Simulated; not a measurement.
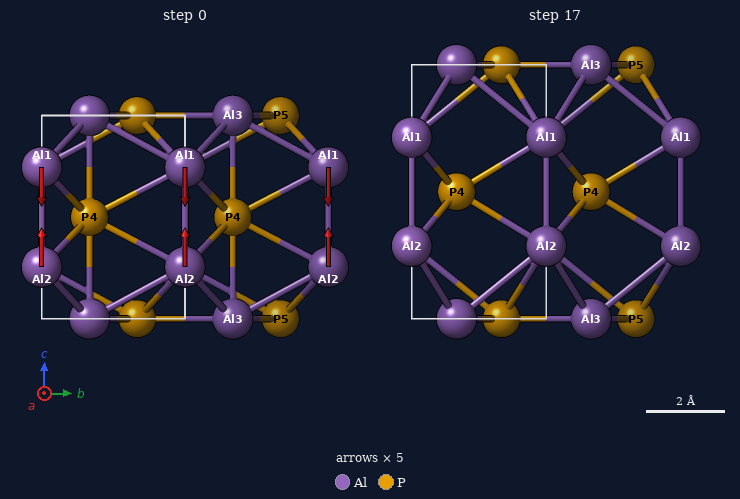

The structure of crystalline Al₃P₂ (a generated structure, set up in P-6m2) before (left) and after (right) a relaxation, at one scale. The red arrows give the displacements (the part carried along by the change of the cell is left out), magnified 5 times.

Style: ball-and-stick. Shown: the cell of the calculation, repeated 1 × 2 × 1 with one cell outlined, along the a axis.

Computed with DFT PBE, scalar-relativistic, plane waves, PAW.

The input:
```yaml
crystal:
  lattice:
    - [4.25387678, 0.0, 0.0]
    - [-2.12693839, 3.68396536, 0.0]
    - [0.0, 0.0, 5.22360654]
  atoms:
    - { symbol: Al, position: [0.0, 0.0, 0.74540001] }
    - { symbol: Al, position: [0.0, 0.0, 0.25459999] }
    - { symbol: Al, position: [0.66666667, 0.33333333, 0.0] }
    - { symbol: P, position: [0.66666667, 0.33333333, 0.5] }
    - { symbol: P, position: [0.33333333, 0.66666667, 0.0] }
basis:
  ecutwfc: 420
kpoints:
  mp_grid: { grid: [12, 12, 8] }
hamiltonian:
  xc: pbe
scf:
  occupations: { method: gaussian, width: 0.1 }
output:
  forces: true
  stress: true
  eigenvalues: true
relax:
  adjacent_minimum: "off"
  f_tol: 0.01
  max_steps: 80
  cell: { stress_tol: 0.05 }
```

Command:
```bash
dft run input.yaml --threads 1 --pin off --max-ram 2560MiB --backend cpu --events-out ev --progress --plain --runs-dir out
```

### Summarise the run.

The largest moves relative to the cell, 0.21 Å, are those of Al1 and Al2. Al2 goes along +c. P stays in place. The drawn cell changes as follows: a = b 4.254 → 3.994 Å (−6.1 %), c 5.224 → 6.528 Å (+25.0 %); the volume changes by +10.1 %. Among the contacts that change: Al1–Al2 2.660 → 3.735 Å, Al3–P4 2.612 → 3.264 Å, Al1–Al2 (another image) 2.564 → 2.793 Å, Al1–Al3 2.793 → 2.967 Å. Bond angles that change, for instance: Al1–P4–Al2 55.1° → 62.4°, Al1–P4–Al1 100.3° → 95.6°. The space group stays P-6m2 (No. 187). Over 12 accepted moves (17 points after the start) the energy falls by 57.4 meV per atom. Largest force component: 0.29 eV/Å at the start, 0.001 eV/Å at the end. Pressure: 3.25 GPa at the start and 0.00 GPa at the end. The line search rejected the trial steps at points 11, 15 of the run, counted from 0. At 3 points the geometry stayed and the basis and grid were re-selected for the new cell (energy shift of 4.2 meV per atom at most each time).

The PBE cell relaxation behind this (5 atoms in its input) took 3.8 min (wall time) on one thread of Intel Xeon Platinum 8488C (Sapphire Rapids), with a peak memory of 0.52 GiB. The host was shared with other jobs. The program was a development build.
